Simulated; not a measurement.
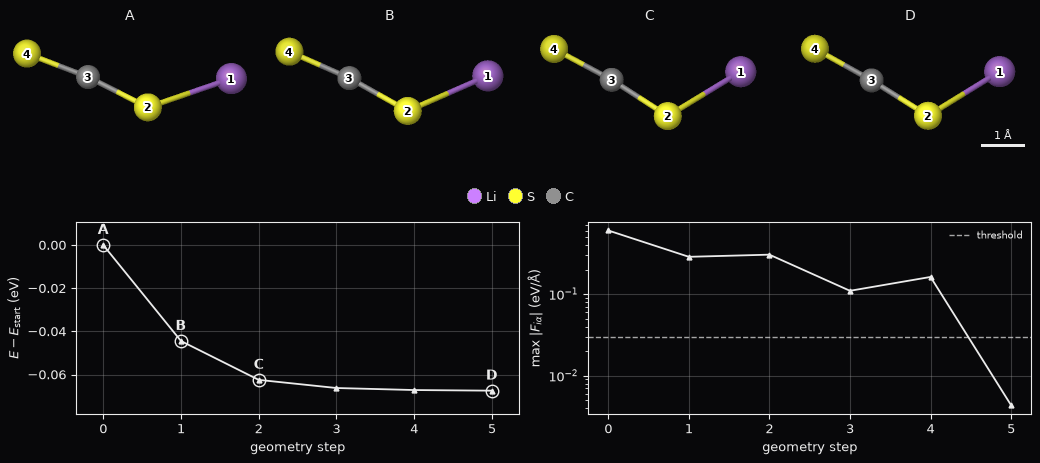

Frames of a relaxation of LiCS2 (charge +1) (coarse preliminary run), marked on the history of the run. A ball-and-stick model, seen from a free direction.

Method: RKS PBE-D4/def2-SVP. Set-up: force threshold 0.03 eV/Å; at most 250 steps.

**What happens along the run?**

The largest move after the best rigid fit is that of Li1, 0.33 Å. By element the largest moves are Li 0.33 Å, S 0.27 Å, C 0.12 Å. Near-neighbour distances that change, for instance: Li1–S2 2.362 → 2.417 Å, S2–C3 1.580 → 1.601 Å, C3–S4 1.535 → 1.548 Å. Bond angles that change, for instance: Li1–S2–C3 122.4° → 102.2°, S2–C3–S4 173.4° → 176.1°. After 5 geometry steps the energy has fallen by 0.067 eV. The largest force component goes from 0.6 to 0.0043 eV/Å. The run took 4.6 s on 2 threads of Arm Neoverse V2, with other jobs on the host. From step 0 to 1: S2 moves most (0.12 Å), energy −0.044 eV. From step 1 to 2: Li1 moves most (0.20 Å), energy −0.018 eV. From step 2 to 5: Li1 moves most (0.03 Å), energy −0.005 eV.
